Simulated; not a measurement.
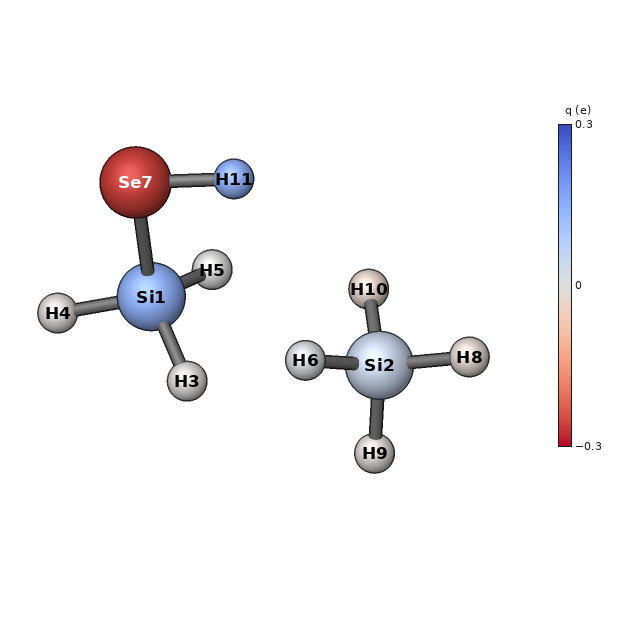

Atoms are coloured by their Mulliken charges. Computed geometry: PBE0-D4/def2-TZVP optimisation. Method: RKS PBE0-D4/def2-TZVP.

**Which atom carries the highest charge (most positive or least negative)?**

Si1, H11 (0.14 e).

**And the lowest?**

Se7 (−0.26 e).

Give the Mulliken charges atom by atom.

| atom | value (e) |
| --- | --- |
| Si1 | 0.14 |
| Si2 | 0.04 |
| H3 | 0.00 |
| H4 | −0.01 |
| H5 | 0.00 |
| H6 | 0.01 |
| Se7 | −0.26 |
| H8 | −0.02 |
| H9 | −0.01 |
| H10 | −0.02 |
| H11 | 0.14 |

Mulliken values depend strongly on the basis set and can even reverse the polarity of a bond.

Timing: the PBE0-D4/def2-TZVP run behind this (11 atoms in its input) took 2.5 min of wall time on 4 threads of Arm Neoverse V1. The host was shared with other jobs. The program was a development build.
